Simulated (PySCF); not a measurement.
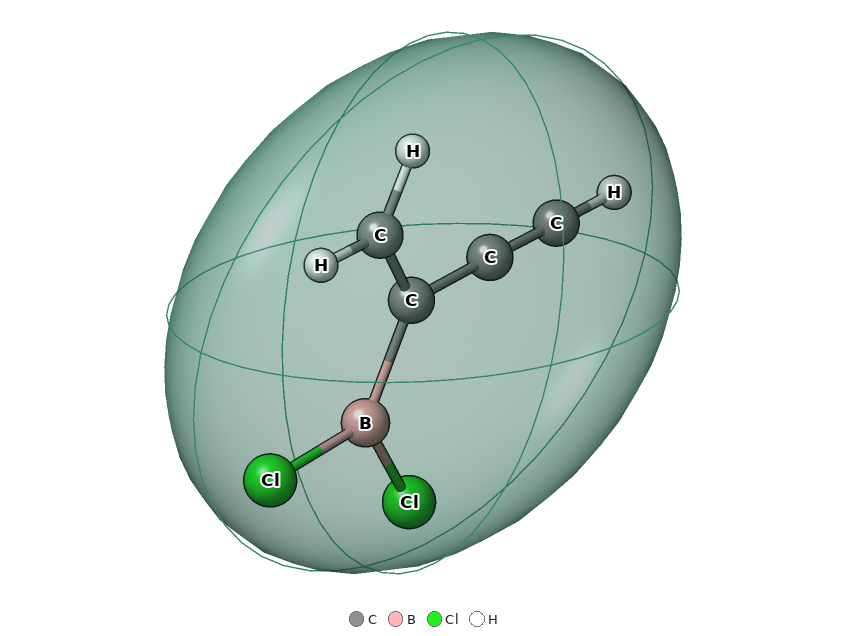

The ellipsoid shows the static dipole polarisability: its half-axes are proportional to the principal values. The computed structure is the end point of a GFN2-xTB optimisation. No frequency run is at hand to confirm it as a minimum. Level of theory: PBE0/def2-SVPD (PySCF 2.14.0).

Give the principal values, the mean and the anisotropy.

Principal values 54.8, 92.3, 114.4 bohr³; mean 87.2 bohr³ (12.91 Å³); anisotropy 52.2 bohr³, so the longest axis is 2.09 times the shortest.

The geometry is semi-empirical. Around B such bond lengths and angles can be off by a tenth of an ångström or more and by several degrees, and values that hang on the shape move with them.

Cost: the TDDFT PBE0/def2-SVPD run behind this (10 atoms in its input) took 26 s of wall time on one thread of Arm Neoverse V1, with a peak memory of 0.71 GiB. The host was shared, so the time is rough.
